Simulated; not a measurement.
# Dielectric response of CdS (110) films, part 3 of 5

Wanted: ε of zincblende CdS (110) by finite fields on slabs, and the band edges against the vacuum where run.

Plane-wave DFT, PBEsol, built-in PAW.

So far, gap on the k-mesh (eV): 1.54 in steps 2, 4, 5, 7 and 8.

## (10) Relaxing the film, 16 atoms, units 8

This step: plane-wave DFT, PBEsol, built-in PAW.

System of this step: CdS (110), 8 units. The cell holds 16 atoms: 8 Cd and 8 S. Its edges and angles: a = 4.115 Å, b = 5.820 Å, c = 32.404 Å, α = 90.0°, β = 90.0°, γ = 90.0°. It derives from CdS (zincblende CdS). Vacuum lies along c.

The next thickness, treated alike, so that differences show the interior and the faces cancel.

input.yaml

```yaml
crystal:
  lattice:
    - [4.11536147, 0.0, 0.0]
    - [0.0, 5.82, 0.0]
    - [0.0, 0.0, 32.4037651328]
  atoms:
    - { symbol: Cd, position: [0.5, 0.5, 0.2777455016] }
    - { symbol: S, position: [0.0, 0.75, 0.2777455016] }
    - { symbol: Cd, position: [0.0, 0.0, 0.3412467868] }
    - { symbol: S, position: [0.5, 0.25, 0.3412467868] }
    - { symbol: Cd, position: [0.5, 0.5, 0.4047480721] }
    - { symbol: S, position: [0.0, 0.75, 0.4047480721] }
    - { symbol: Cd, position: [0.0, 0.0, 0.4682493574] }
    - { symbol: S, position: [0.5, 0.25, 0.4682493574] }
    - { symbol: Cd, position: [0.5, 0.5, 0.5317506426] }
    - { symbol: S, position: [0.0, 0.75, 0.5317506426] }
    - { symbol: Cd, position: [0.0, 0.0, 0.5952519279] }
    - { symbol: S, position: [0.5, 0.25, 0.5952519279] }
    - { symbol: Cd, position: [0.5, 0.5, 0.6587532132] }
    - { symbol: S, position: [0.0, 0.75, 0.6587532132] }
    - { symbol: Cd, position: [0.0, 0.0, 0.7222544984] }
    - { symbol: S, position: [0.5, 0.25, 0.7222544984] }
kpoints:
  mp_grid: { grid: [6, 6, 1] }
hamiltonian:
  xc: pbesol
scf:
  occupations: { method: fixed }
  convergence: { dr2_threshold: 1.0e-09 }
efield:
  axis: 3
  dipole_correction: true
  ramp_position: 0.97
  ramp_width: 0.06
relax:
  f_tol: 0.003
  max_steps: 100
output:
  write_potential: true
  write_density: true
  volumetric_format: npy
```

Launch:

```bash
$ dft run input.yaml --threads 4 --pin off --max-ram 12288MiB --backend cpu --events-out ev --progress --plain --runs-dir out
```

Numbers of over 12 decimals in the logs are rounded to 6 here.

The program printed:

```text
[...]
Crystal: 16 atoms, lattice volume = 776.116 Å³
Basis set: ecut = 420 eV, 15099 PW (Γ), exchange–correlation on 60×80×450 points (8 copies of the dense FFT grid, shifted against one another)
Bands: 125, of which v1, the nominal top of the filled ones, is band 104 counted from 1 (103 counted from 0)
Symmetry: 2 space group operations
[...]
- { symbol: Cd, position: [0.5, 0.488646, 0.533086] }
    - { symbol: S, position: [0.0, 0.739106, 0.530785] }
    - { symbol: Cd, position: [0.0, -0.00930985, 0.593591] }
    - { symbol: S, position: [0.5, 0.242230, 0.596873] }
    - { symbol: Cd, position: [0.5, 0.487767, 0.662572] }
    - { symbol: S, position: [0.0, 0.737970, 0.657501] }
    - { symbol: Cd, position: [0.0, 0.057422, 0.707776] }
    - { symbol: S, position: [0.5, 0.256169, 0.727562] }
[key lines of the parts left out:]
SCF converged after 7 iterations
Free energy (F): -72560.490329 eV
Fermi energy:    0.565624 eV
Dipole field:    D = 0.000001 V/Å  (p = 0.000004 e·Å, saw-weighted, corrected)
Work function:   Φ+ = 5.9806 eV   Φ− = 5.9807 eV
```

Run time: 5.2 min. Hardware: 4 threads of Arm Neoverse V1, shared host; peak memory 2.4 GiB.

The steps of the relaxation:

```csv
step,energy less that of the first step (eV),largest force component (eV/Å)
1,0.0000,0.9687
2,-0.5185,0.5648
3,-0.7491,0.2565
4,-0.8079,0.0605
5,-0.8111,0.0308
6,-0.8122,0.0192
7,-0.8123,0.0023
```

Forces are held to the 2 operations that the run works with; a distortion that breaks them can't arise in this run.

The atoms that moved most (Å):

| atom | dx | dy | dz | length |
| --- | --- | --- | --- | --- |
| Cd1 | 0.000 | 0.334 | 0.469 | 0.576 |
| Cd15 | 0.000 | 0.334 | -0.469 | 0.576 |
| S2 | 0.000 | 0.036 | -0.172 | 0.176 |
| S16 | 0.000 | 0.036 | 0.172 | 0.176 |
| Cd13 | 0.000 | -0.071 | 0.124 | 0.143 |
| Cd3 | 0.000 | -0.071 | -0.124 | 0.143 |
| S14 | 0.000 | -0.070 | -0.041 | 0.081 |
| S4 | 0.000 | -0.070 | 0.041 | 0.081 |

The relaxation took 7 steps and lowered the energy by 0.81 eV; the largest force on the free atoms ends at 0.0023 eV/Å.

The gap is 1.36 eV, with the valence edge 5.98 eV and the conduction edge 4.62 eV under the upper vacuum level.

## (11) The relaxed film, single point, 16 atoms, units 8

The next thickness, treated alike, so that differences show the interior and the faces cancel.

input.yaml

```yaml
crystal:
  lattice:
    - [4.11536147, 0.0, 0.0]
    - [0.0, 5.82, 0.0]
    - [0.0, 0.0, 32.4037651328]
  atoms:
    - { symbol: Cd, position: [0.5, 0.5574221317, 0.2922235427] }
    - { symbol: S, position: [0.0, 0.7561686102, 0.2724382272] }
    - { symbol: Cd, position: [0.0, -0.0122327101, 0.3374282052] }
    - { symbol: S, position: [0.5, 0.2379698486, 0.342498848] }
    - { symbol: Cd, position: [0.5, 0.4906901416, 0.4064093882] }
    - { symbol: S, position: [0.0, 0.7422297402, 0.4031273305] }
    - { symbol: Cd, position: [0.0, -0.0113538261, 0.4669144007] }
    - { symbol: S, position: [0.5, 0.2391060699, 0.4692153368] }
    - { symbol: Cd, position: [0.5, 0.4886461755, 0.5330855999] }
    - { symbol: S, position: [0.0, 0.7391060713, 0.5307846622] }
    - { symbol: Cd, position: [0.0, -0.0093098496, 0.5935906119] }
    - { symbol: S, position: [0.5, 0.2422297481, 0.5968726687] }
    - { symbol: Cd, position: [0.5, 0.4877672861, 0.6625717992] }
    - { symbol: S, position: [0.0, 0.7379698452, 0.6575011477] }
    - { symbol: Cd, position: [0.0, 0.0574221203, 0.7077764587] }
    - { symbol: S, position: [0.5, 0.2561685971, 0.7275617723] }
kpoints:
  mp_grid: { grid: [6, 6, 1] }
hamiltonian:
  xc: pbesol
scf:
  occupations: { method: fixed }
  convergence: { dr2_threshold: 1.0e-09 }
efield:
  axis: 3
  dipole_correction: true
  ramp_position: 0.97
  ramp_width: 0.06
output:
  eigenvalues: true
  write_potential: true
  write_density: true
  volumetric_format: npy
  elf: true
```

The program printed:

```text
[...]
Crystal: 16 atoms, lattice volume = 776.116 Å³
Basis set: ecut = 420 eV, 15099 PW (Γ)
Bands: 125, of which v1, the nominal top of the filled ones, is band 104 counted from 1 (103 counted from 0)
Symmetry: 2 space group operations
k-points: 16 of 36 (time reversal used)
[...]
k-point 1: bands = [... 100 lower, 0.3024, 0.3860, 0.4069, 0.4245, 2.3800, 2.7698, 3.3155, 3.8424, ... 17 higher]
  k-point 2: bands = [... 100 lower, 0.1181, 0.1194, 0.1597, 0.1727, 3.2381, 3.2904, 3.3890, 3.5778, ... 17 higher]
  k-point 15: bands = [... 100 lower, -0.2703, -0.2703, -0.1239, -0.1238, 3.6128, 3.6128, 4.2333, 4.2333, ... 17 higher]
[key lines of the parts left out:]
SCF converged after 10 iterations
Free energy (F): -72560.490703 eV
Fermi energy:    0.565633 eV
Dipole field:    D = 0.000001 V/Å  (p = 0.000006 e·Å, saw-weighted, corrected)
Work function:   Φ+ = 5.9806 eV   Φ− = 5.9806 eV
```

The job ended after 79 s (4 threads; peak memory 2.9 GiB; 5.2 min of CPU time).

The gap is 1.36 eV, with the valence edge 5.98 eV and the conduction edge 4.62 eV under the upper vacuum level.

## (12) Single point, 16 atoms, units 8, field 0.05 V/Å

input.yaml: that of step 11 with these lines changed.

```diff
@@ -28,3 +28,3 @@
   occupations: { method: fixed }
-  convergence: { dr2_threshold: 1.0e-09 }
+  convergence: { dr2_threshold: 1.0e-10 }
 efield:
@@ -34,4 +34,4 @@
   ramp_width: 0.06
+  amplitude: 0.05
 output:
-  eigenvalues: true
   write_potential: true
@@ -39,2 +39 @@
   volumetric_format: npy
-  elf: true
```

The program printed:

```text
[...]
Crystal: 16 atoms, lattice volume = 776.116 Å³
Basis set: ecut = 420 eV, 15099 PW (Γ)
Bands: 125, of which v1, the nominal top of the filled ones, is band 104 counted from 1 (103 counted from 0)
Symmetry: 2 space group operations
k-points: 16 of 36 (time reversal used)
[...]
k-point 0: bands = [... 100 lower, 0.3984, 0.4534, 0.5063, 0.5880, 1.9200, 2.5905, 3.3485, 3.9329, ... 17 higher]
  k-point 1: bands = [... 100 lower, 0.2990, 0.3776, 0.3930, 0.4575, 2.3772, 2.7706, 3.3154, 3.8415, ... 17 higher]
  k-point 2: bands = [... 100 lower, 0.0692, 0.1303, 0.1687, 0.2050, 3.2177, 3.3054, 3.3905, 3.5767, ... 17 higher]
  k-point 15: bands = [... 100 lower, -0.3000, -0.2372, -0.1612, -0.0846, 3.5921, 3.6300, 4.2274, 4.2401, ... 17 higher]
[key lines of the parts left out:]
SCF converged after 14 iterations
Free energy (F): -72560.493040 eV
Fermi energy:    0.587998 eV
Dipole field:    D = 0.021796 V/Å  (p = 0.093484 e·Å, saw-weighted, corrected)
```

Run time: 91 s. Hardware: 4 threads; peak memory 2.9 GiB; 6 min of CPU time.

The dipole is 0.0935 e·Å, and the gap on the mesh 1.332 eV.

## (13) Atoms held, 16 atoms, units 8, field -0.05 V/Å

input.yaml: that of step 12 with these lines changed.

```diff
@@ -34,3 +34,3 @@
   ramp_width: 0.06
-  amplitude: 0.05
+  amplitude: -0.05
 output:
```

The program printed:

```text
[...]
Crystal: 16 atoms, lattice volume = 776.116 Å³
Basis set: ecut = 420 eV, 15099 PW (Γ)
Bands: 125, of which v1, the nominal top of the filled ones, is band 104 counted from 1 (103 counted from 0)
Symmetry: 2 space group operations
k-points: 16 of 36 (time reversal used)
[...]
k-point 0: bands = [... 100 lower, 0.3984, 0.4534, 0.5063, 0.5880, 1.9200, 2.5905, 3.3485, 3.9329, ... 17 higher]
  k-point 1: bands = [... 100 lower, 0.2990, 0.3776, 0.3930, 0.4575, 2.3772, 2.7706, 3.3154, 3.8415, ... 17 higher]
  k-point 2: bands = [... 100 lower, 0.0693, 0.1303, 0.1687, 0.2050, 3.2177, 3.3054, 3.3905, 3.5767, ... 17 higher]
  k-point 15: bands = [... 100 lower, -0.3000, -0.2372, -0.1612, -0.0846, 3.5921, 3.6300, 4.2274, 4.2401, ... 17 higher]
[key lines of the parts left out:]
SCF converged after 13 iterations
Free energy (F): -72560.493040 eV
Fermi energy:    0.587998 eV
Dipole field:    D = -0.021796 V/Å  (p = -0.093483 e·Å, saw-weighted, corrected)
```

The job ended after 88 s (4 threads; peak memory 2.9 GiB; 5.7 min of CPU time).

The dipole is -0.0935 e·Å, and the gap on the mesh 1.332 eV.

## (14) Response with the atoms held, 16 atoms, units 8

This step: plane-wave DFT, PBEsol, built-in PAW; response to a field along the normal, atoms held.

Local field over the applied field, running mean. From the potentials at -0.05 and 0.05 V/Å; running mean over 2.058 Å, taken twice. Local field over applied field against z:

| z (Å) | local field over applied field |
| --- | --- |
| 4 | 0.999 |
| 5 | 0.995 |
| 6 | 0.960 |
| 7 | 0.816 |
| 8 | 0.539 |
| 9 | 0.275 |
| 10 | 0.159 |
| 11 | 0.153 |
| 12 | 0.160 |
| 13 | 0.157 |
| 14 | 0.157 |
| 15 | 0.158 |
| 16 | 0.158 |
| 17 | 0.158 |
| 18 | 0.158 |
| 19 | 0.157 |
| 20 | 0.159 |
| 21 | 0.157 |
| 22 | 0.150 |
| 23 | 0.208 |
| 24 | 0.420 |
| 25 | 0.716 |
| 26 | 0.920 |
| 27 | 0.988 |
| 28 | 0.999 |

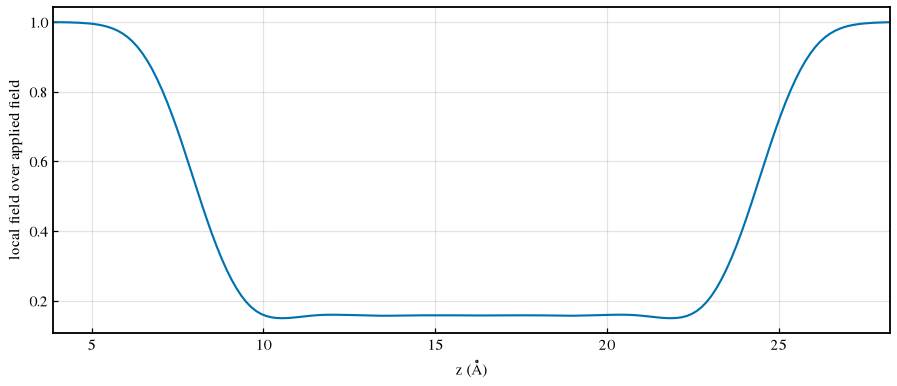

Local field over applied field, plotted against z.

The induced dipole is that of a conductor 14.13 Å thick.

## (15) Relaxing the film, 24 atoms, units 12

This step: plane-wave DFT, PBEsol, built-in PAW.

System of this step: CdS (110), 12 units. The cell holds 24 atoms: 12 Cd and 12 S. Cell: a = 4.115 Å, b = 5.820 Å, c = 40.634 Å, α = 90.0°, β = 90.0°, γ = 90.0°. It derives from CdS (zincblende CdS). Vacuum lies along c.

The next thickness, treated alike, so that differences show the interior and the faces cancel.

input.yaml

```yaml
crystal:
  lattice:
    - [4.11536147, 0.0, 0.0]
    - [0.0, 5.82, 0.0]
    - [0.0, 0.0, 40.6344880658]
  atoms:
    - { symbol: Cd, position: [0.5, 0.5, 0.2214867328] }
    - { symbol: S, position: [0.0, 0.75, 0.2214867328] }
    - { symbol: Cd, position: [0.0, 0.0, 0.2721255086] }
    - { symbol: S, position: [0.5, 0.25, 0.2721255086] }
    - { symbol: Cd, position: [0.5, 0.5, 0.3227642845] }
    - { symbol: S, position: [0.0, 0.75, 0.3227642845] }
    - { symbol: Cd, position: [0.0, 0.0, 0.3734030604] }
    - { symbol: S, position: [0.5, 0.25, 0.3734030604] }
    - { symbol: Cd, position: [0.5, 0.5, 0.4240418362] }
    - { symbol: S, position: [0.0, 0.75, 0.4240418362] }
    - { symbol: Cd, position: [0.0, 0.0, 0.4746806121] }
    - { symbol: S, position: [0.5, 0.25, 0.4746806121] }
    - { symbol: Cd, position: [0.5, 0.5, 0.5253193879] }
    - { symbol: S, position: [0.0, 0.75, 0.5253193879] }
    - { symbol: Cd, position: [0.0, 0.0, 0.5759581638] }
    - { symbol: S, position: [0.5, 0.25, 0.5759581638] }
    - { symbol: Cd, position: [0.5, 0.5, 0.6265969396] }
    - { symbol: S, position: [0.0, 0.75, 0.6265969396] }
    - { symbol: Cd, position: [0.0, 0.0, 0.6772357155] }
    - { symbol: S, position: [0.5, 0.25, 0.6772357155] }
    - { symbol: Cd, position: [0.5, 0.5, 0.7278744914] }
    - { symbol: S, position: [0.0, 0.75, 0.7278744914] }
    - { symbol: Cd, position: [0.0, 0.0, 0.7785132672] }
    - { symbol: S, position: [0.5, 0.25, 0.7785132672] }
kpoints:
  mp_grid: { grid: [6, 6, 1] }
hamiltonian:
  xc: pbesol
scf:
  occupations: { method: fixed }
  convergence: { dr2_threshold: 1.0e-09 }
efield:
  axis: 3
  dipole_correction: true
  ramp_position: 0.97
  ramp_width: 0.06
relax:
  f_tol: 0.003
  max_steps: 100
output:
  write_potential: true
  write_density: true
  volumetric_format: npy
```

The program printed:

```text
[...]
Crystal: 24 atoms, lattice volume = 973.253 Å³
Basis set: ecut = 420 eV, 18941 PW (Γ), exchange–correlation on 60×80×576 points (8 copies of the dense FFT grid, shifted against one another)
Bands: 188, of which v1, the nominal top of the filled ones, is band 156 counted from 1 (155 counted from 0)
Symmetry: 2 space group operations
[...]
- { symbol: Cd, position: [0.5, 0.491413, 0.627506] }
    - { symbol: S, position: [0.0, 0.742095, 0.626240] }
    - { symbol: Cd, position: [0.0, -0.00576249, 0.676258] }
    - { symbol: S, position: [0.5, 0.245901, 0.678549] }
    - { symbol: Cd, position: [0.5, 0.490954, 0.730975] }
    - { symbol: S, position: [0.0, 0.741331, 0.727149] }
    - { symbol: Cd, position: [0.0, 0.060936, 0.767210] }
    - { symbol: S, position: [0.5, 0.259980, 0.782875] }
[key lines of the parts left out:]
SCF converged after 7 iterations
Free energy (F): -108841.380173 eV
Fermi energy:    1.848732 eV
Dipole field:    D = 0.000001 V/Å  (p = 0.000007 e·Å, saw-weighted, corrected)
Work function:   Φ+ = 5.9810 eV   Φ− = 5.9811 eV
```

Run time: 11 min. Hardware: 4 threads; peak memory 4.2 GiB; 43 min of CPU time.

The steps of the relaxation:

```
step  energy less that of the first step (eV)  largest force component (eV/Å)
   1                                   0.0000                          0.9695
   2                                  -0.5188                          0.5650
   3                                  -0.7501                          0.2545
   4                                  -0.8074                          0.0561
   5                                  -0.8101                          0.0247
   6                                  -0.8108                          0.0182
   7                                  -0.8110                          0.0023
```

The run keeps the 2 symmetry operations that it works with, so distortions that break them were not tested.

The atoms that moved most (Å):

```csv
atom,dx,dy,dz,length
Cd1,0.000,0.355,0.459,0.580
Cd23,0.000,0.355,-0.459,0.580
S2,0.000,0.058,-0.177,0.187
S24,0.000,0.058,0.177,0.187
Cd21,0.000,-0.053,0.126,0.137
Cd3,0.000,-0.053,-0.126,0.137
Cd17,0.000,-0.050,0.037,0.062
Cd7,0.000,-0.050,-0.037,0.062
```

Running mean over 2.058 Å of the planar mean; the ramp of the sawtooth is left out. The electron's electrostatic potential energy less the highest filled level by z:

| z (Å) | electron's electrostatic potential energy less the highest filled level (eV) |
| --- | --- |
| 5.0 | 5.98 |
| 7.5 | 4.71 |
| 10.0 | -2.06 |
| 12.5 | -1.11 |
| 15.0 | -1.33 |
| 17.5 | -1.28 |
| 20.0 | -1.26 |
| 22.5 | -1.29 |
| 25.0 | -1.26 |
| 27.5 | -1.23 |
| 30.0 | -2.18 |
| 32.5 | 2.31 |
| 35.0 | 5.98 |

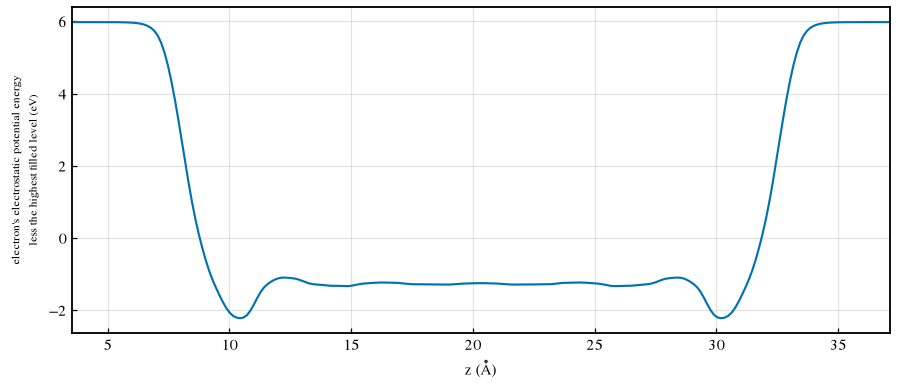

Electron's electrostatic potential energy less the highest filled level, plotted against z.

The relaxation took 7 steps and lowered the energy by 0.81 eV; the largest force on the free atoms ends at 0.0023 eV/Å.

The gap is 1.23 eV, with the valence edge 5.98 eV and the conduction edge 4.75 eV under the upper vacuum level.

## (16) Side by side

Times are for 4 threads of Arm Neoverse V1, shared host. The runs compared:

```csv
no.,units,gap by band count (eV),"ionisation energy, upper face (eV)","electron affinity, upper face (eV)",time,memory (GiB)
1,5,1.543,5.947,4.404,1.9 min,1.5
2,8,1.356,5.981,4.625,5.2 min,2.4
3,12,1.226,5.981,4.755,11 min,4.2
```

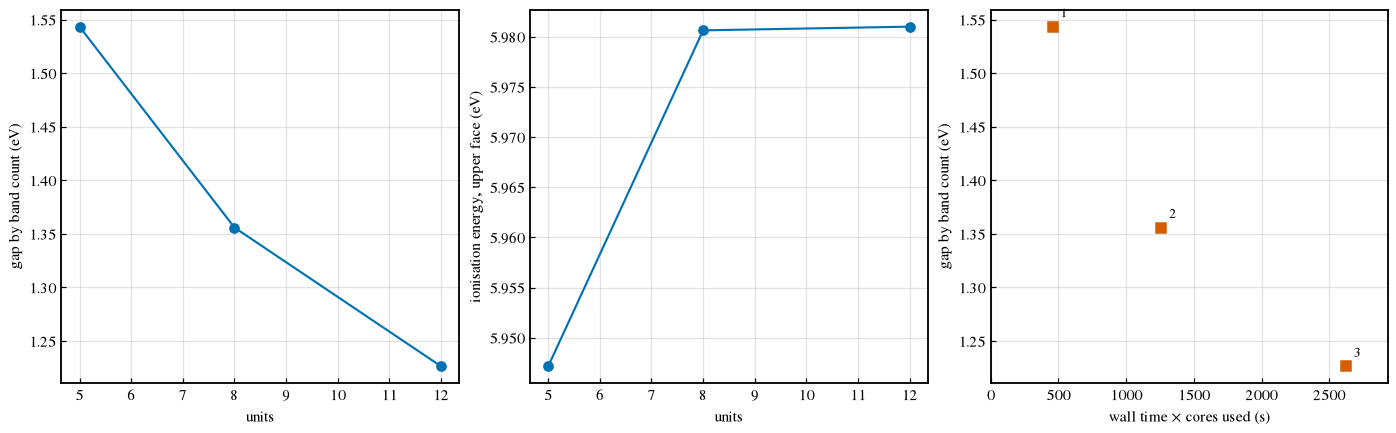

The series as plots; the last panel sets the first result against cost, with the runs numbered as in the table.

The valence density, planar mean (5) oscillates, so the rows of the table below give means over windows of 2.5 Å about each position, cut where the curve ends. Its maxima inside the range that stand out by 2 % of the span (Å: e/Å³): 9.5: 0.994, 10.9: 1.03, 13.1: 1.03, 15.3: 1.03, 16.8: 0.994. Its minima: 10.2: 0.305, 12.1: 0.163, 14.1: 0.163, 16.0: 0.305.

The runs together. The valence density, planar mean by z; means over each step:

```csv
z (Å),5 (e/Å³),8 (e/Å³),12 (e/Å³)
5.0,5.9e-5,6.1e-5,6.2e-5
7.5,0.0634,0.0638,0.0644
10.0,0.684,0.691,0.690
12.5,0.519,0.509,0.511
15.0,0.496,0.477,0.475
17.5,0.406,0.487,0.483
20.0,0.00246,0.523,0.557
22.5,1.4e-6,0.670,0.599
25.0,0,0.0567,0.522
```

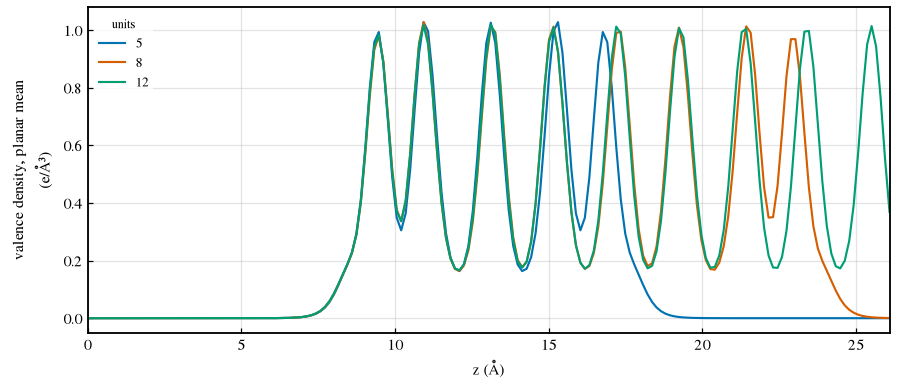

Valence density, planar mean, plotted against z.

(Continued in part 4 of 5.)

[Logs are printed without paths, hosts, clocks, repeated set-up lines and the standing remarks that a program may print on its own settings, such as how far it seeks lower states.]

[Hosts, paths, dates, database ids (printed as entryN), source tags and the programs' standing remarks are cut or masked in the printed files.]

[Maps of the electrostatic potential energy from the program leave out the sawtooth potential of an applied field or a dipole correction, so their vacuum need not be flat; planar profiles and work functions include it.]
